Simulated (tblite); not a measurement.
**Geometry relaxation of C5H6AlF3O2**

The run: geometry relaxation of C5H6AlF3O2. Method and program: GFN2-xTB geometry optimisation, gas phase (tblite 0.8.0).

It belongs to a series of runs on one base structure; here: H on C replaced by CH2CF3.

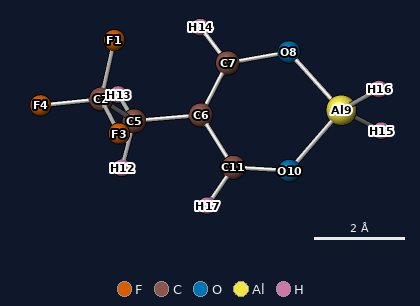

The input geometry (ball-and-stick view, seen at a tilt; atoms are numbered from 1 in the order of the input). Sticks mark near contacts. Bond lengths as drawn: Al–H 1.58 to 1.60 Å, Al–O 1.83 to 1.85 Å, C–C 1.36 to 1.54 Å, C–F 1.38 to 1.39 Å, C–H 1.08 to 1.11 Å and C–O 1.27 to 1.40 Å.

## Results in brief

| quantity | value |
| --- | --- |
| outcome | converged |
| total energy | −1013.9924 eV |
| hardware | 1 CPU thread, shared host |
| wall time | 0.79 s |
| peak memory | 0.18 GiB |

## The input
```
{"job": {"kind": "relax", "xc": "GFN2-xTB", "basis": "xTB"}, "charge": 0, "multiplicity": 1}
F     -1.792000     1.692500    -1.303700
C     -2.290400     0.915800    -0.280700
F     -2.047400     1.547500     0.937800
F     -3.649300     0.755600    -0.446000
C     -1.607200    -0.461900    -0.274200
C     -0.116200    -0.344800    -0.093100
C      0.672800    -0.183500    -1.187300
O      2.069200    -0.043900    -1.143000
Al     3.003300    -0.183900     0.427600
O      1.621000    -0.286500     1.652200
C      0.400500    -0.354800     1.314400
H     -2.045000    -1.090500     0.528500
H     -1.841700    -0.974600    -1.230000
H      0.211700    -0.158300    -2.164200
H      3.843600    -1.524300     0.446800
H      3.881900     1.125100     0.686100
H     -0.321700    -0.417400     2.118900
```

The first line tells a small driver script what to run in tblite; the rest is the geometry in Å.

Launch command:
```bash
OMP_NUM_THREADS=1 python <driver script> task.json out
```

## Log
```
step      E/eV     max force
  0   -1013.01947    4.544
  1   -1013.64174    1.810
  2   -1013.78308    1.550
  3   -1013.87389    0.884
  4   -1013.92234    0.523
  5   -1013.94364    0.486
  6   -1013.96884    0.312
  7   -1013.97545    0.186
  8   -1013.97934    0.138
  9   -1013.98246    0.141
 10   -1013.98563    0.128
 11   -1013.98736    0.078
 12   -1013.98832    0.060
 13   -1013.98887    0.049
 14   -1013.98915    0.033
 15   -1013.98930    0.030
 16   -1013.98941    0.028
 17   -1013.98954    0.026
 18   -1013.98964    0.026
 19   -1013.98973    0.028
 20   -1013.98983    0.028
 21   -1013.98993    0.026
 22   -1013.99004    0.025
 23   -1013.99013    0.018
 24   -1013.99019    0.015
 25   -1013.99024    0.017
 26   -1013.99029    0.019
 27   -1013.99035    0.020
 28   -1013.99042    0.023
 29   -1013.99050    0.024
 30   -1013.99060    0.027
 31   -1013.99071    0.029
 32   -1013.99080    0.023
 33   -1013.99090    0.030
 34   -1013.99103    0.038
 35   -1013.99118    0.032
 36   -1013.99131    0.031
 37   -1013.99141    0.026
 38   -1013.99149    0.028
 39   -1013.99157    0.026
 40   -1013.99164    0.023
 41   -1013.99171    0.027
 42   -1013.99179    0.021
 43   -1013.99187    0.023
 44   -1013.99192    0.022
 45   -1013.99196    0.024
 46   -1013.99200    0.022
 47   -1013.99205    0.018
 48   -1013.99210    0.019
 49   -1013.99214    0.018
 50   -1013.99218    0.023
 51   -1013.99222    0.019
 52   -1013.99225    0.015
 53   -1013.99228    0.015
 54   -1013.99230    0.014
 55   -1013.99233    0.015
 56   -1013.99236    0.013
 57   -1013.99237    0.007
```

## Trajectory as extended XYZ (Å, eV, eV/Å), 6 of the 58 frames kept, from step=0 to step=57
```
17
Properties=species:S:1:pos:R:3:forces:R:3 step=0 energy=-1013.01947
F    -1.7920    1.6925   -1.3037   -0.9120  -0.6580   1.4350
C    -2.2904    0.9158   -0.2807    0.0580  -0.0150   0.2610
F    -2.0474    1.5475    0.9378   -0.6090  -0.4720  -1.8260
F    -3.6493    0.7556   -0.4460    1.6140   0.6950   0.2370
C    -1.6072   -0.4619   -0.2742   -0.3520  -0.5790  -0.0800
C    -0.1162   -0.3448   -0.0931    0.4430  -0.0110   2.5960
C     0.6728   -0.1835   -1.1873    4.3420   0.4200   0.3090
O     2.0692   -0.0439   -1.1430   -4.4450  -0.5360   0.7760
Al    3.0033   -0.1839    0.4276    1.5220   0.2400  -0.6920
O     1.6210   -0.2865    1.6522   -1.3190  -0.0380  -1.0370
C     0.4005   -0.3548    1.3144    0.7400   0.1520  -2.1540
H    -2.0450   -1.0905    0.5285    0.0920   0.5180  -0.2900
H    -1.8417   -0.9746   -1.2300    0.0770   0.4080   0.3670
H     0.2117   -0.1583   -2.1642    0.2300   0.0580  -0.2610
H     3.8436   -1.5243    0.4468   -0.5220   0.1350   0.1390
H     3.8819    1.1251    0.6861   -0.6060  -0.2880   0.0750
H    -0.3217   -0.4174    2.1189   -0.3540  -0.0300   0.1460
17
Properties=species:S:1:pos:R:3:forces:R:3 step=11 energy=-1013.98736
F    -1.8178    1.6665   -1.2517   -0.0280   0.0170  -0.0150
C    -2.2833    0.8873   -0.2675    0.0360  -0.0400  -0.0140
F    -2.0780    1.5466    0.8792   -0.0320   0.0100   0.0140
F    -3.6095    0.7949   -0.4345    0.0090   0.0490   0.0010
C    -1.6213   -0.4841   -0.2651    0.0440  -0.0620  -0.0070
C    -0.1369   -0.3614   -0.0506    0.0320  -0.0020   0.0340
C     0.7330   -0.1890   -1.1261   -0.0160  -0.0010  -0.0130
O     1.9843   -0.0702   -1.0223    0.0310  -0.0190   0.0190
Al    3.1048   -0.1739    0.4268   -0.0360  -0.0120   0.0330
O     1.6232   -0.2672    1.5039    0.0690   0.0020  -0.0270
C     0.3950   -0.3538    1.2386    0.0520   0.0060   0.0580
H    -2.0814   -1.0697    0.5328   -0.0160   0.0100  -0.0250
H    -1.8304   -0.9557   -1.2262   -0.0600   0.0090   0.0000
H     0.3026   -0.1438   -2.1350    0.0290   0.0140  -0.0490
H     3.7846   -1.5606    0.4264   -0.0270   0.0390  -0.0190
H     3.8181    1.1654    0.6715   -0.0330  -0.0090  -0.0310
H    -0.2937   -0.4191    2.0898   -0.0520  -0.0120   0.0400
17
Properties=species:S:1:pos:R:3:forces:R:3 step=23 energy=-1013.99013
F    -1.8135    1.6702   -1.2504    0.0090  -0.0040  -0.0130
C    -2.2773    0.8875   -0.2680    0.0030   0.0160   0.0010
F    -2.0770    1.5473    0.8797   -0.0060  -0.0090   0.0110
F    -3.6039    0.8000   -0.4380    0.0080   0.0090   0.0040
C    -1.6177   -0.4862   -0.2660   -0.0120   0.0080   0.0010
C    -0.1329   -0.3688   -0.0467   -0.0050  -0.0040   0.0080
C     0.7381   -0.1942   -1.1229   -0.0050   0.0060   0.0040
O     1.9892   -0.0831   -1.0154   -0.0130  -0.0020  -0.0130
Al    3.0982   -0.1724    0.4341    0.0150   0.0040   0.0040
O     1.6238   -0.2685    1.5114    0.0070  -0.0060   0.0040
C     0.3953   -0.3598    1.2452    0.0020   0.0040   0.0010
H    -2.0842   -1.0683    0.5300   -0.0110  -0.0070   0.0000
H    -1.8395   -0.9523   -1.2271    0.0060  -0.0090  -0.0040
H     0.3143   -0.1368   -2.1350    0.0010  -0.0040  -0.0010
H     3.7791   -1.5538    0.4151    0.0100   0.0010   0.0080
H     3.7984    1.1768    0.6482   -0.0070   0.0040  -0.0050
H    -0.2973   -0.4255    2.0958   -0.0020  -0.0070  -0.0100
17
Properties=species:S:1:pos:R:3:forces:R:3 step=34 energy=-1013.99103
F    -1.7897    1.6715   -1.2450    0.0000   0.0130  -0.0110
C    -2.2704    0.8929   -0.2675    0.0220  -0.0100  -0.0090
F    -2.0682    1.5451    0.8841   -0.0130   0.0030   0.0080
F    -3.5966    0.8233   -0.4461    0.0130  -0.0010   0.0060
C    -1.6224   -0.4867   -0.2653    0.0060  -0.0110  -0.0040
C    -0.1363   -0.3744   -0.0424   -0.0210  -0.0140  -0.0050
C     0.7339   -0.1999   -1.1200   -0.0370  -0.0060   0.0040
O     1.9850   -0.0957   -1.0141    0.0000  -0.0030  -0.0180
Al    3.0953   -0.1680    0.4339    0.0100   0.0020   0.0060
O     1.6226   -0.2813    1.5143   -0.0090  -0.0010  -0.0060
C     0.3934   -0.3717    1.2484   -0.0030  -0.0030  -0.0040
H    -2.0983   -1.0689    0.5259    0.0180   0.0090  -0.0070
H    -1.8366   -0.9522   -1.2289   -0.0170   0.0150   0.0110
H     0.3077   -0.1388   -2.1314    0.0110  -0.0030   0.0090
H     3.8030   -1.5357    0.4275    0.0020   0.0000   0.0060
H     3.7712    1.1969    0.6192    0.0040   0.0140   0.0100
H    -0.3005   -0.4444    2.0974    0.0130  -0.0030   0.0030
17
Properties=species:S:1:pos:R:3:forces:R:3 step=46 energy=-1013.99200
F    -1.7581    1.6789   -1.2357    0.0020   0.0010   0.0000
C    -2.2566    0.9014   -0.2660   -0.0010   0.0080   0.0010
F    -2.0590    1.5467    0.8905   -0.0030  -0.0050  -0.0010
F    -3.5818    0.8481   -0.4578    0.0040   0.0030   0.0060
C    -1.6283   -0.4871   -0.2648    0.0000   0.0070   0.0030
C    -0.1417   -0.3931   -0.0425    0.0050   0.0060  -0.0010
C     0.7265   -0.2159   -1.1207    0.0100  -0.0010  -0.0050
O     1.9790   -0.1172   -1.0198   -0.0070  -0.0020   0.0060
Al    3.0940   -0.1549    0.4311   -0.0210   0.0000  -0.0070
O     1.6217   -0.2962    1.5084   -0.0040   0.0010  -0.0050
C     0.3923   -0.3931    1.2467   -0.0060   0.0000  -0.0010
H    -2.1111   -1.0629    0.5260    0.0050  -0.0020   0.0080
H    -1.8543   -0.9450   -1.2291    0.0050  -0.0080   0.0030
H     0.2970   -0.1478   -2.1295    0.0090  -0.0060  -0.0140
H     3.8316   -1.5054    0.4524    0.0050  -0.0030  -0.0030
H     3.7384    1.2285    0.6024   -0.0020   0.0040   0.0070
H    -0.2969   -0.4730    2.0986   -0.0010  -0.0030   0.0040
17
Properties=species:S:1:pos:R:3:forces:R:3 step=57 energy=-1013.99237
F    -1.7450    1.6841   -1.2293    0.0020   0.0020  -0.0010
C    -2.2516    0.9065   -0.2640   -0.0010   0.0040  -0.0010
F    -2.0543    1.5463    0.8957   -0.0010  -0.0010  -0.0030
F    -3.5763    0.8625   -0.4603    0.0010  -0.0030   0.0030
C    -1.6301   -0.4852   -0.2636   -0.0020   0.0020   0.0010
C    -0.1428   -0.3944   -0.0472    0.0030  -0.0020   0.0020
C     0.7260   -0.2243   -1.1259    0.0060  -0.0020   0.0000
O     1.9785   -0.1273   -1.0227   -0.0010   0.0040   0.0010
Al    3.0900   -0.1492    0.4303   -0.0010   0.0040  -0.0020
O     1.6191   -0.3020    1.5060    0.0000  -0.0020   0.0000
C     0.3905   -0.3996    1.2424   -0.0010  -0.0020   0.0020
H    -2.1089   -1.0559    0.5333   -0.0060  -0.0030   0.0020
H    -1.8625   -0.9473   -1.2241    0.0010   0.0020  -0.0030
H     0.3002   -0.1649   -2.1369    0.0000  -0.0050  -0.0020
H     3.8431   -1.4909    0.4563    0.0030  -0.0010  -0.0030
H     3.7161    1.2426    0.6068   -0.0010  -0.0020   0.0010
H    -0.2989   -0.4890    2.0932   -0.0020   0.0030   0.0030
```

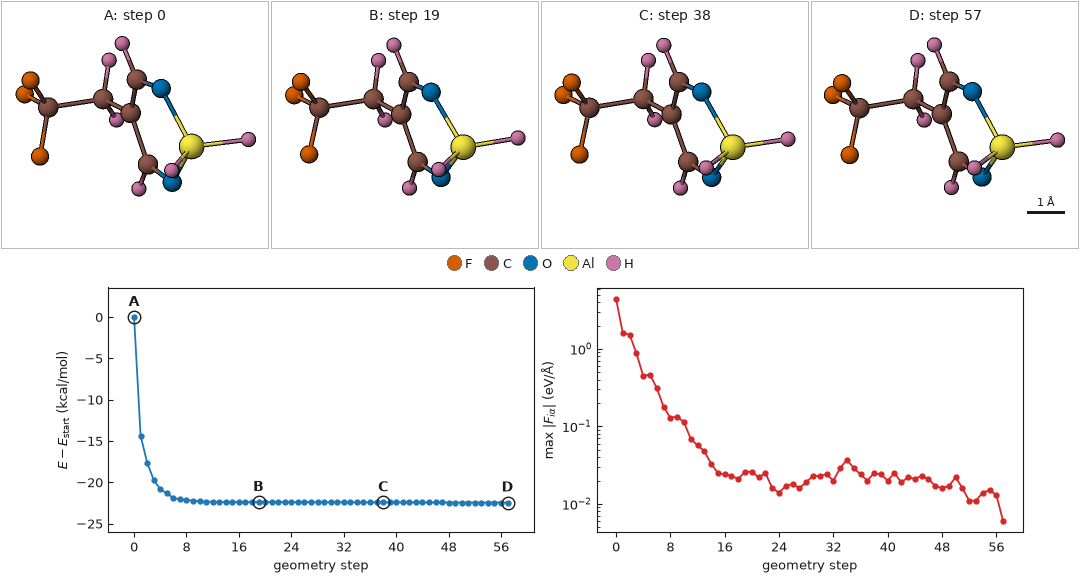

Frames of the relaxation (ball-and-stick view, seen at a tilt) above the curves, on which the letters mark them (steps are counted from 0).

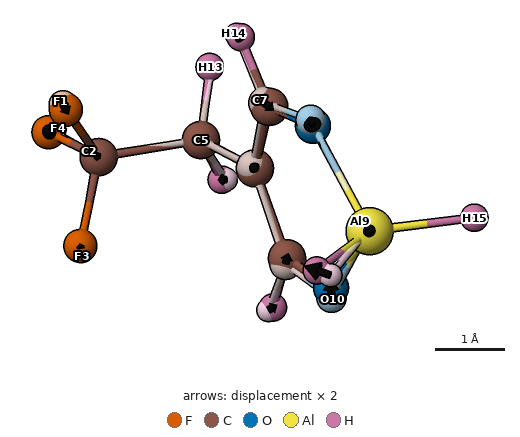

Start (faint) and end (solid) with the displacements as black arrows, magnified 2 times (ball-and-stick view, seen at a tilt). The two geometries are laid on each other by the best rigid fit. The energy falls by 22.4 kcal/mol in 57 geometry steps. The largest force component goes from 4.4 to 0.006 eV/Å. The largest move after the best rigid fit is that of H16, 0.22 Å. Largest moves by element: H 0.22 Å, O 0.17 Å, F 0.13 Å, Al 0.09 Å, C 0.09 Å. Distances before and after: C7–O8 1.404 → 1.260 Å, C6–C11 1.499 → 1.396 Å, Al9–H16 1.598 → 1.536 Å, C2–F3 1.394 → 1.339 Å. Among the angles that change: H15–Al9–H16 113.6° → 126.1°, O8–Al9–O10 101.0° → 88.8°, C7–O8–Al9 121.8° → 131.9°. (Atoms are counted from 1 in the order of the input.)

Hardware: one thread of Arm Neoverse N1. The machine was shared with other jobs.
